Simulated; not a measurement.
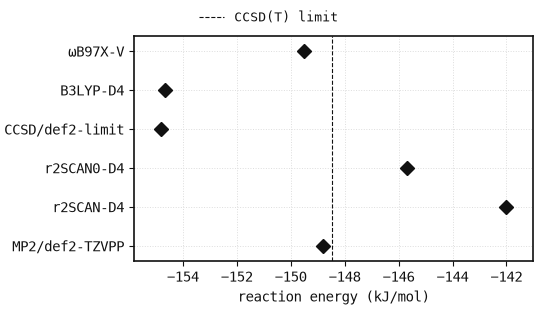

Electronic reaction energy of C₂H₇AlS ([CH3][AlH][CH2]S) + SiH₄O (O[SiH3]) → CH₇AlOSi ([CH3][AlH][O][SiH3]) + CH₄S (CS) (SMILES in brackets) at several levels (functionals in def2-TZVPP unless a basis is named), isolated molecules at PBE0-D4 triple-zeta geometries, minima by their frequencies, no zero-point or thermal terms. The line is frozen-core CCSD(T) at the basis limit (MP2 extrapolated from triple and quadruple zeta, plus CCSD(T) less MP2 in a smaller set). The distance of MP2/def2-TZVPP to the limit includes basis error.

Question: What range do the values span, the line included?

Answer: From −154.8 kJ/mol (CCSD/def2-limit) to −142.0 kJ/mol (r2SCAN-D4).

Question: Which level comes closest to the line (CCSD(T) limit), and which misses most?

Answer: Closest MP2/def2-TZVPP (−148.8 kJ/mol), against −148.5 kJ/mol; farthest r2SCAN-D4 (−142.0 kJ/mol).

Known limits of this run: one conformer of each flexible molecule.
